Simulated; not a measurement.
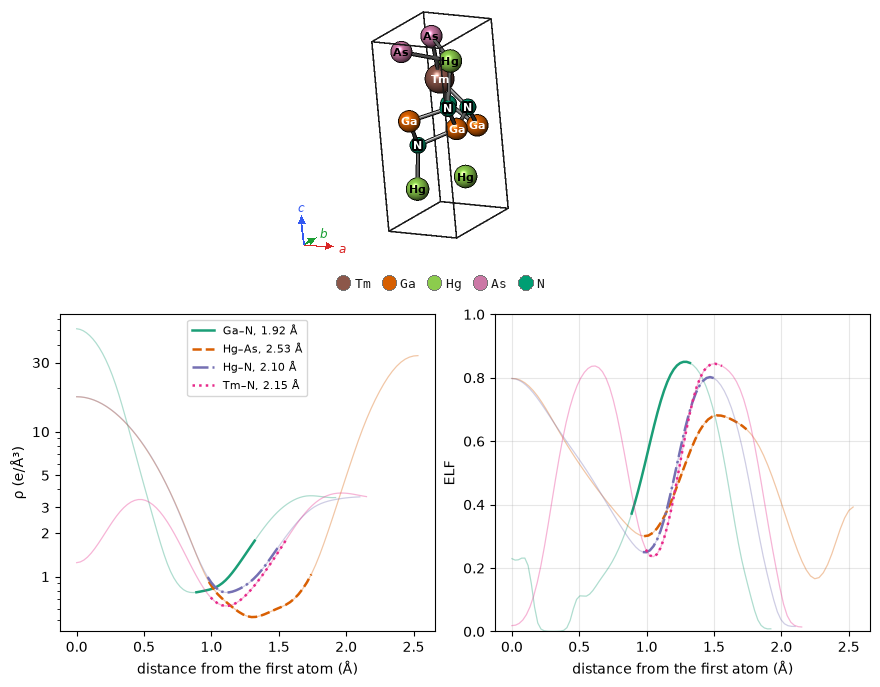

TmGa₃Hg₃As₂N₄. Valence charge density (pseudo) and electron localisation function along straight lines between neighbouring atoms. Thin, pale parts lie inside the atomic spheres. The structure is drawn too.

Space group P1; a generated structure, not necessarily the stable one; changed on purpose from its base cell (volume × 1.03, shape and atoms relaxed); computed without spin polarisation; no Hubbard U on the f states and no spin–orbit coupling.

The calculation used DFT PBE, scalar-relativistic, plane waves, PAW; 4f electrons in the core of a trivalent norm-conserving potential.

The density is the valence pseudo-density of a pseudopotential calculation; it isn't the true density close to the nuclei.

```
Tm Ga Hg As N
1.0
     3.39772   -0.00157   -0.01313
    -0.03064    8.33474   -0.01688
    -0.35339   -2.73741    9.69267
Tm Ga Hg As N
1 3 3 2 4
Direct
  0.29462 0.82314 0.68695
  0.28120 0.21005 0.55690
  0.76727 0.85612 0.45177
  0.77558 0.45728 0.49567
  0.60574 0.75532 0.19197
  0.27551 0.25824 0.19196
  0.81815 0.40349 0.86397
  0.29820 0.15855 0.93139
  0.34279 0.68395 0.93484
  0.79044 0.31598 0.62613
  0.78121 0.69657 0.57398
  0.27452 0.97288 0.53101
  0.26513 0.35199 0.40773
```

Compare the contacts.

Answer. Ga–N (1.92 Å): ρ is about 0.8 e/Å³ halfway; the ELF peaks at about 0.85 in the valence shell of N, 0.6 Å from its nucleus, and is about 0.50 at the midpoint.
Hg–As (2.53 Å): ρ at the midpoint is about 0.53 e/Å³; the ELF is about 0.50 at the midpoint.
Hg–N (2.10 Å): the density is about 0.81 e/Å³ at the midpoint; the ELF peaks at about 0.80 in the valence shell of N, 0.6 Å from its nucleus, and is about 0.25 at the midpoint.
Tm–N (2.15 Å): the density is about 0.64 e/Å³ at the midpoint; the ELF peaks at about 0.85 in the valence shell of N, 0.6 Å from its nucleus, and drops to about 0.25 between the two atoms (no shared electron pair shows on this line).

Timing: the PBE fixed-volume relaxation behind this (13 atoms in its input) needed 7 min on 5 threads of Intel Xeon 6975P-C (Granite Rapids), with a peak memory of 3.7 GiB. Command: `dft run input.yaml --threads 5 --pin off --max-ram 17920MiB --backend cpu --events-out ev --progress --plain --runs-dir out`. The host was shared with other jobs. The program was a development build.
